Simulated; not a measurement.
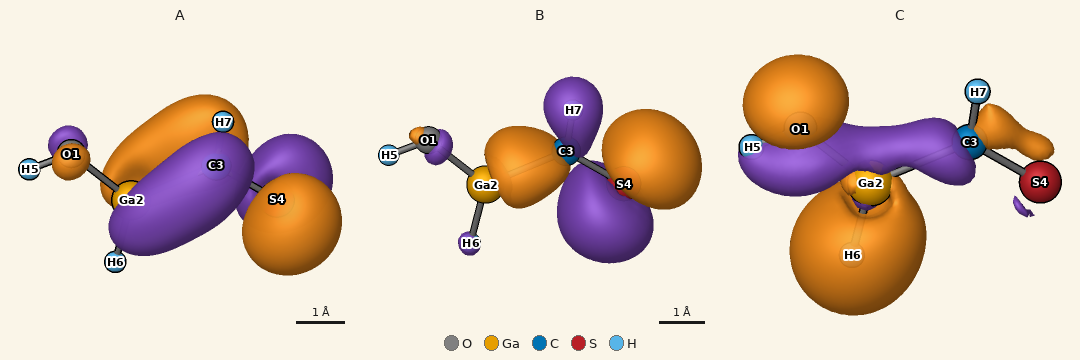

The picture shows: CH3GaOS. Three frontier orbitals at ±0.1 Å⁻³ᐟ² (orange and purple are the two phases), in no order.

Geometry: PBE0-D4/def2-TZVP.

Theory: RKS PBE0-D4/def2-TZVPP.

```tsv
atom	x (Å)	y (Å)	z (Å)
O	-1.0741	1.2010	-1.0165
Ga	0.0201	0.5688	0.2489
C	0.4159	-1.3513	0.0356
S	1.3597	-2.1224	1.0910
H	-1.2879	2.1328	-0.9384
H	0.5721	1.4837	1.3821
H	-0.0059	-1.9124	-0.8026
```

Order the three orbitals by energy and name them.

C is the HOMO−1 (−8.96 eV). Its weight (Hirshfeld) is mainly on O1 (about 40 %), H6 (about 25 %) and Ga2 (about 20 %); it is symmetric in the molecular plane (an in-plane orbital: σ, lone-pair or in-plane π type). B is the HOMO (−6.34 eV). Its weight (Hirshfeld) is mainly on S4 (about 75 %), C3 (about 10 %) and Ga2 (about 10 %); it is symmetric in the molecular plane (an in-plane orbital: σ, lone-pair or in-plane π type); largely a lone pair of S4. A is the LUMO (−2.98 eV). It lies mainly on S4 (about 45 %), C3 (about 30 %) and Ga2 (about 20 %); it changes sign across the molecular plane (π type); π-bonding across Ga2–C3; π-antibonding (a node) across C3–S4.

What is the HOMO–LUMO gap?

3.36 eV between the orbital energies.

Time and hardware: the PBE0-D4/def2-TZVPP single point behind this (7 atoms in its input) needed 3.7 s on 2 threads of Intel Xeon Platinum 8488C. Launch command: `dft run in.yaml --threads 2 --pin off --events-out ev --progress --plain --max-ram 4352MiB`. The host was shared with other jobs. The program was a development build.
